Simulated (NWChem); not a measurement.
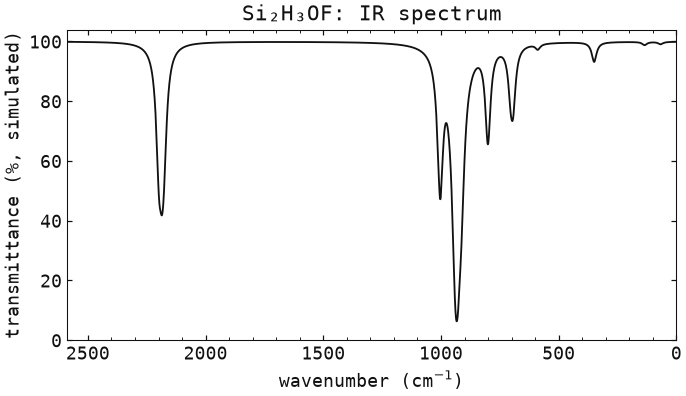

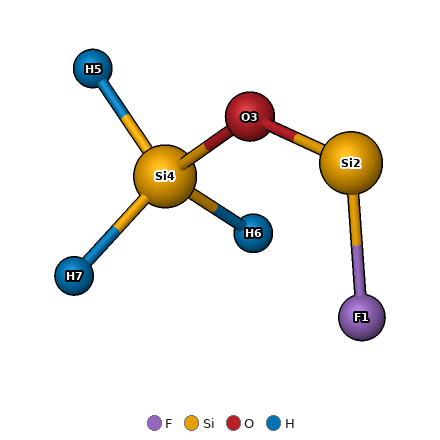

Infrared spectrum of Si₂H₃OF, SMILES F[Si]O[SiH3]. Unscaled harmonic wavenumbers and double-harmonic intensities, PBE/def2-SVP in NWChem 7.3.0, at a geometry relaxed at this level, isolated molecule. Lorentzian lines of 24 cm⁻¹ full width. Close modes add up in the curve.

> Which lines are the most intense?

933.5 cm⁻¹ (638.3 km/mol), 1003.2 cm⁻¹ (165.1 km/mol) and 2184.9 cm⁻¹ (116.9 km/mol).

> List the modes.

```csv
cm⁻¹,km/mol
60.0,0.0
66.9,2.0
135.1,2.7
349.3,17.0
588.6,4.6
693.6,48.7
703.5,36.3
800.6,96.4
912.8,63.2
918.4,62.5
933.5,638.3
1003.2,165.1
2176.4,63.3
2184.9,116.9
2197.3,116.2
```

Note: closed-shell singlet; other spin states weren't compared here; double-zeta basis; one conformer of a flexible molecule.

Run time: the NWChem run behind this (7 atoms in its input) took 3.3 min on one thread of Intel Xeon Platinum 8488C (Sapphire Rapids). Launch command: `nwchem fh3osi2.nw > fh3osi2.out`. The host was shared with other jobs.
